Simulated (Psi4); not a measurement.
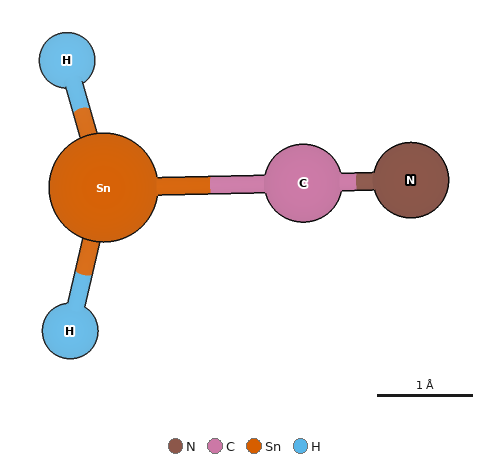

Figure 1. The structure (ball-and-stick view, seen at a tilt). Sticks mark near contacts.

## Single-point calculation of CH₂NSn (charge −1)

- system: CH₂NSn, charge −1
- method: B2PLYP/def2-QZVP, RKS, core potentials def2 (Psi4 1.11)

The geometry is that of the parent species in another charge or spin state. The geometry comes from this level: PBE0-D4/def2-TZVP.

## The input (ch2nsn.py)
```python
import psi4

psi4.set_memory('1600 MB')
psi4.set_num_threads(1)
psi4.set_output_file('output.dat', False)

m = psi4.geometry("""
-1 1
N      0.833800    -1.535700     1.665600
C      0.506000    -0.851500     0.796000
Sn     0.009600     0.331100    -0.886300
H     -1.648500     0.038200    -1.184000
H      0.349000     1.944400    -0.432600
symmetry c1
""")

psi4.set_options({
    'reference': 'rks',
    'puream': True,
    'scf_type': 'df',
    'dft_radial_points': 99,
    'dft_spherical_points': 590,
    'num_frozen_docc': 6,
})

e_tot, wfn = psi4.energy("b2plyp/def2-QZVP", molecule=m, return_wfn=True)
print(f'total energy {e_tot:.8f} hartree = {e_tot * 27.211386:.5f} eV')
```

Hardware: 1 thread of AMD EPYC (Zen 3), 16 GiB of memory available, shared host.

Command:
```bash
python ch2nsn.py
```

## The program's output
```
Psi4 1.11 release

   => Loading Basis Set <=

    Name: DEF2-QZVP
    Role: ORBITAL
    Keyword: BASIS

    !!!  WARNING: ECP capability is in beta. Please check occupations closely.  !!!

         ---------------------------------------------------------
                                   SCF
                              RKS Reference
                        1 Threads,   1525 MiB Core
         ---------------------------------------------------------

  ==> Geometry <==

    Molecular point group: c1
    Full point group: C1

    Geometry (in Angstrom), charge = -1, multiplicity = 1:

       Center              X                  Y                   Z               Mass
    ------------   -----------------  -----------------  -----------------  -----------------
         N            0.714890822491    -1.603136112050     2.172783488986    14.003074004430
         C            0.387090822491    -0.918936112050     1.303183488986    12.000000000000
         SN          -0.109309177509     0.263663887950    -0.379116511014   119.902201630000
         H           -1.767409177509    -0.029236112050    -0.676816511014     1.007825032230
         H            0.230090822491     1.876963887950     0.074583488986     1.007825032230

  Running in c1 symmetry.

  Rotational constants: A =      3.10841  B =      0.09820  C =      0.09661 [cm^-1]
  Rotational constants: A =  93187.79463  B =   2944.07152  C =   2896.33817 [MHz]
  Nuclear repulsion =   94.907877767547262

  Charge       = -1
  Multiplicity = 1
  Electrons    = 38
  Nalpha       = 19
  Nbeta        = 19

  ==> Algorithm <==

  SCF Algorithm Type is DF.
  DIIS enabled.
  MOM disabled.
  Fractional occupation disabled.
  Guess Type is SAD.
  Energy threshold   = 1.00e-06
  Density threshold  = 1.00e-06
  Integral threshold = 1.00e-12

  ==> Primary Basis <==

  Basis Set: DEF2-QZVP
    Blend: DEF2-QZVP
    Number of shells: 76
    Number of basis functions: 256
    Number of Cartesian functions: 318
    Spherical Harmonics?: true
    Max angular momentum: 4

  Core potential: DEF2-QZVP
    Number of shells: 4
    Number of ECP primitives: 18
    Number of ECP core electrons: 28
    Max angular momentum: 3

  ==> DFT Potential <==

   => LibXC <=

    Version 7.1.2

   => Composite Functional: B2PLYP <=

    B2PLYP Double Hybrid Exchange-Correlation Functional

    Deriv               =              1
    GGA                 =           TRUE
    Meta                =          FALSE

    Exchange Hybrid     =           TRUE
    MP2 Hybrid          =           TRUE

   => Exchange Functionals <=

    0.4700     XC_GGA_X_B88

   => Exact (HF) Exchange <=

    0.5300               HF

   => Correlation Functionals <=

    0.7300     XC_GGA_C_LYP

   => MP2 Correlation <=

    0.2700       MP2

   => LibXC Density Thresholds  <==

    XC_GGA_C_LYP:  1.00E-14
    XC_GGA_X_B88:  1.00E-15

   => Molecular Quadrature <=

    Radial Scheme          =       TREUTLER
    Pruning Scheme         =           NONE
    Nuclear Scheme         =       TREUTLER

    Blocking Scheme        =         OCTREE
    BS radius alpha        =              1
    Pruning alpha          =              1
    Radial Points          =             99
    Spherical Points       =            590
    Total Points           =         281450
    Total Blocks           =           2108
    Max Points             =            256
    Max Functions          =            249
    Weights Tolerance      =       1.00E-15

   => Loading Basis Set <=

    Name: (DEF2-QZVP AUX)
    Role: JKFIT
    Keyword: DF_BASIS_SCF

  ==> Integral Setup <==

  DFHelper Memory: AOs need 0.205 GiB; user supplied 0.205 GiB.
  SCF_SUBTYPE=INCORE selected. In-core MEM_DF algorithm will be used.
  Using in-core AOs.

  ==> MemDFJK: Density-Fitted J/K Matrices <==

    J tasked:                   Yes
    K tasked:                   Yes
    wK tasked:                   No
    Memory [MiB]:               210
    Algorithm:                 Core
    Schwarz Cutoff:           1E-12
    Mask sparsity (%):       5.4749
    Fitting Condition:        1E-10

   => Auxiliary Basis Set <=

  Basis Set: (DEF2-QZVP AUX)
    Blend: DEF2-UNIVERSAL-JKFIT
    Number of shells: 108
    Number of basis functions: 406
    Number of Cartesian functions: 531
    Spherical Harmonics?: true
    Max angular momentum: 5

  Cached 50.0% of DFT collocation blocks in 0.732 [GiB].

  Minimum eigenvalue in the overlap matrix is 9.1101111256E-05.
  Reciprocal condition number of the overlap matrix is 1.3389678878E-05.
    Using symmetric orthogonalization.

  ==> Pre-Iterations <==

  SCF Guess: Superposition of Atomic Densities via on-the-fly atomic UHF (no occupation information).

   -------------------------
    Irrep   Nso     Nmo
   -------------------------
     A        256     256
   -------------------------
    Total     256     256
   -------------------------

  ==> Iterations <==

                           Total Energy        Delta E     RMS |[F,P]|

   @DF-RKS iter SAD:  -306.01058787828629   -3.06011e+02   0.00000e+00
   @DF-RKS iter   1:  -307.58243847584220   -1.57185e+00   3.07708e-03 DIIS/ADIIS
   @DF-RKS iter   2:  -307.70010413368954   -1.17666e-01   2.90336e-03 DIIS/ADIIS
   @DF-RKS iter   3:  -307.90571888273132   -2.05615e-01   5.41629e-04 DIIS/ADIIS
   @DF-RKS iter   4:  -307.91121187877337   -5.49300e-03   2.66449e-04 DIIS/ADIIS
   @DF-RKS iter   5:  -307.91310230562721   -1.89043e-03   4.28123e-05 DIIS
   @DF-RKS iter   6:  -307.91315115018978   -4.88446e-05   1.17338e-05 DIIS
   @DF-RKS iter   7:  -307.91315620699800   -5.05681e-06   2.22602e-06 DIIS
   @DF-RKS iter   8:  -307.91315660137002   -3.94372e-07   8.67539e-07 DIIS
  Energy and wave function converged.

  ==> Post-Iterations <==

   Electrons on quadrature grid:
      Ntotal   =   38.0000001715 ; deviation = 1.715e-07

    Orbital Energies [Eh]
    ---------------------

    Doubly Occupied:

       1A    -14.656781     2A    -10.459383     3A     -5.205258
       4A     -3.484466     5A     -3.482014     6A     -3.479558
       7A     -0.941416     8A     -0.937472     9A     -0.931931
      10A     -0.930702    11A     -0.929567    12A     -0.852753
      13A     -0.427993    14A     -0.306797    15A     -0.237779
      16A     -0.233455    17A     -0.227090    18A     -0.192930
      19A     -0.035981

    Virtual:

      20A      0.175220    21A      0.187972    22A      0.197298
      23A      0.207787    24A      0.224074    25A      0.229842
      26A      0.269683    27A      0.281309    28A      0.284129
      29A      0.322327    30A      0.338915    31A      0.346133
      32A      0.361975    33A      0.397195    34A      0.410007
      35A      0.412123    36A      0.423108    37A      0.441390
      38A      0.495232    39A      0.505734    40A      0.527027
      41A      0.539291    42A      0.541967    43A      0.619083
      44A      0.623407    45A      0.635224    46A      0.650379
      47A      0.656492    48A      0.730485    49A      0.760536
      50A      0.778664    51A      0.793006    52A      0.793476
      53A      0.813982    54A      0.817636    55A      0.848178
      56A      0.853404    57A      0.861583    58A      0.871070
      59A      0.920407    60A      0.928280    61A      1.005406
      62A      1.011385    63A      1.015080    64A      1.024987
      65A      1.040955    66A      1.044607    67A      1.072336
      68A      1.155874    69A      1.191818    70A      1.194160
      71A      1.240736    72A      1.251075    73A      1.283767
      74A      1.296873    75A      1.358449    76A      1.381257
      77A      1.408484    78A      1.410062    79A      1.461751
      80A      1.475640    81A      1.485826    82A      1.518191
      83A      1.526470    84A      1.539180    85A      1.575130
      86A      1.578148    87A      1.615379    88A      1.700590
      89A      1.760881    90A      1.776347    91A      1.820061
      92A      1.821483    93A      1.830643    94A      1.872600
      95A      1.882560    96A      1.893667    97A      1.906987
      98A      1.929900    99A      1.957719   100A      1.971221
     101A      1.974273   102A      2.009151   103A      2.061827
     104A      2.069235   105A      2.077206   106A      2.142680
     107A      2.158786   108A      2.206149   109A      2.257415
     110A      2.280042   111A      2.304744   112A      2.347269
     113A      2.359000   114A      2.362274   115A      2.408680
     116A      2.415730   117A      2.432778   118A      2.502108
     119A      2.515271   120A      2.604711   121A      2.608426
     122A      2.656866   123A      2.665650   124A      2.708566
     125A      2.739491   126A      2.752072   127A      2.772691
     128A      2.805713   129A      2.855616   130A      2.858391
     131A      2.907974   132A      2.954292   133A      2.997020
     134A      3.008989   135A      3.009835   136A      3.018763
     137A      3.032607   138A      3.124666   139A      3.217300
     140A      3.230040   141A      3.241053   142A      3.281942
     143A      3.339122   144A      3.419960   145A      3.439754
     146A      3.477754   147A      3.542716   148A      3.567781
     149A      3.592939   150A      3.595684   151A      3.701846
     152A      3.711014   153A      3.735757   154A      3.827916
     155A      3.893172   156A      3.946571   157A      4.164053
     158A      4.189642   159A      4.210642   160A      4.261177
     161A      5.010802   162A      5.106544   163A      5.106731
     164A      5.158438   165A      5.172719   166A      5.210172
     167A      5.224734   168A      5.639228   169A      5.819231
     170A      5.836606   171A      5.905840   172A      5.910885
     173A      5.944610   174A      6.012019   175A      6.097899
     176A      6.110705   177A      6.116258   178A      6.135058
     179A      6.196942   180A      6.208881   181A      6.241995
     182A      6.244654   183A      6.266374   184A      6.267138
     185A      6.287493   186A      6.343420   187A      6.369973
     188A      6.385640   189A      6.397957   190A      6.437293
     191A      6.456334   192A      6.458163   193A      6.503469
     194A      6.510426   195A      6.547759   196A      6.590499
     197A      6.638868   198A      7.208577   199A      7.208578
     200A      7.234846   201A      7.634268   202A      7.641524
     203A      7.652754   204A      7.653320   205A      7.895524
     206A      7.986507   207A      8.001285   208A      8.023738
     209A      8.072167   210A      8.271237   211A      8.293375
     212A      8.331177   213A      8.356153   214A      8.438819
     215A      8.491299   216A      8.645384   217A      8.690450
     218A      8.690643   219A      8.713883   220A      8.747347
     221A      8.760618   222A      8.799958   223A      8.847237
     224A      8.847835   225A      8.868276   226A      8.920981
     227A      9.143308   228A      9.148376   229A      9.206953
     230A      9.231448   231A      9.400682   232A      9.671169
     233A      9.719719   234A      9.732743   235A      9.765904
     236A      9.784490   237A      9.833213   238A      9.866065
     239A      9.889348   240A      9.973866   241A     10.029924
     242A     10.094687   243A     10.201298   244A     11.204758
     245A     11.641189   246A     11.643221   247A     12.897138
     248A     13.127748   249A     28.955345   250A     35.104927
     251A     35.227641   252A     35.240281   253A     38.248822
     254A     72.869425   255A    148.657969   256A    198.252231

    Final Occupation by Irrep:
              A
    DOCC [    19 ]
    NA   [    19 ]
    NB   [    19 ]

  @DF-RKS Final Energy:  -307.91315660137002

   => Energetics <=

    Nuclear Repulsion Energy =             94.9078777675472622
    One-Electron Energy =                -699.0588299683375908
    Two-Electron Energy =                 311.2547399337993284
    DFT Exchange-Correlation Energy =     -15.0169443343789641
    Empirical Dispersion Energy =           0.0000000000000000
    VV10 Nonlocal Energy =                  0.0000000000000000
    Total Energy =                       -307.9131566013700194

Computation Completed

Properties will be evaluated at   0.000000,   0.000000,   0.000000 [a0]

Properties computed using the SCF density matrix

 Multipole Moments:

 ------------------------------------------------------------------------------------
     Multipole            Electronic (a.u.)      Nuclear  (a.u.)        Total (a.u.)
 ------------------------------------------------------------------------------------

 L = 1.  Multiply by 2.5417464519 to convert [e a0] to [Debye]
 Dipole X            :         -6.8960661            6.3960812           -0.4999849
 Dipole Y            :         18.0159949          -17.1723876            0.8436073
 Dipole Z            :        -27.4332684           26.6182836           -0.8149847
 Magnitude           :                                                    1.2750915

 ------------------------------------------------------------------------------------

	total time  =         87 seconds =       1.45 minutes

   => Loading Basis Set <=

    Name: (DEF2-QZVP AUX)
    Role: RIFIT
    Keyword: DF_BASIS_MP2

	 --------------------------------------------------------
	                          DF-MP2
	      2nd-Order Density-Fitted Moller-Plesset Theory
	              RMP2 Wavefunction,   1 Threads

	 --------------------------------------------------------

   => Auxiliary Basis Set <=

  Basis Set: (DEF2-QZVP AUX)
    Blend: DEF2-QZVP-RI + DEF2-QZVPP-RI
    Number of shells: 148
    Number of basis functions: 670
    Number of Cartesian functions: 949
    Spherical Harmonics?: true
    Max angular momentum: 6

	 --------------------------------------------------------
	                 NBF =   256, NAUX =   670
	 --------------------------------------------------------
	   CLASS    FOCC     OCC    AOCC    AVIR     VIR    FVIR
	   PAIRS       6      19      13     237     237       0
	 --------------------------------------------------------

	-----------------------------------------------------------
	 ==================> DF-MP2 Energies <====================
	-----------------------------------------------------------
	 Reference Energy          =    -307.9131566013700194 [Eh]
	 Singles Energy            =      -0.0000000000000000 [Eh]
	 Same-Spin Energy          =      -0.3367505743758584 [Eh]
	 Opposite-Spin Energy      =      -0.7563800313119382 [Eh]
	 Correlation Energy        =      -1.0931306056877967 [Eh]
	 Total Energy              =    -309.0062872070578237 [Eh]
	-----------------------------------------------------------
	 ================> DF-SCS-MP2 Energies <==================
	-----------------------------------------------------------
	 SCS Same-Spin Scale       =       0.3333333333333333 [-]
	 SCS Opposite-Spin Scale   =       1.2000000000000000 [-]
	 SCS Same-Spin Energy      =      -0.1122501914586195 [Eh]
	 SCS Opposite-Spin Energy  =      -0.9076560375743258 [Eh]
	 SCS Correlation Energy    =      -1.0199062290329453 [Eh]
	 SCS Total Energy          =    -308.9330628304029460 [Eh]
	-----------------------------------------------------------

    B2PLYP Energy Summary
    ---------------------
    DFT Reference Energy                  =  -307.9131566013700194
    Scaled MP2 Correlation                =    -0.2951452635357051
    @Final double-hybrid DFT total energy =  -308.2083018649057067

	total time  =          7 seconds =       0.12 minutes
```

## Standard output
```
total energy -308.20830186 hartree = -8386.77507 eV
```

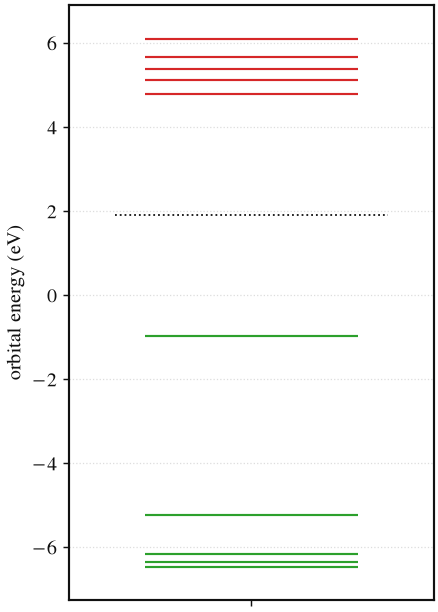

Figure 2. Orbital energies near the frontier; the dotted line parts filled from empty levels, and levels within 0.02 eV of each other stand side by side. Highest filled −0.98 eV, lowest empty 4.77 eV, 5.75 eV apart.

## Results in brief

| quantity | value |
| --- | --- |
| outcome | converged |
| total energy | −308.208302 hartree |
| SCF energy | −307.913157 hartree |
| basis functions | 256 |
| HOMO | −0.98 eV |
| LUMO | 4.77 eV |
| wall time | 1.7 min |
| peak memory | 1.3 GiB |
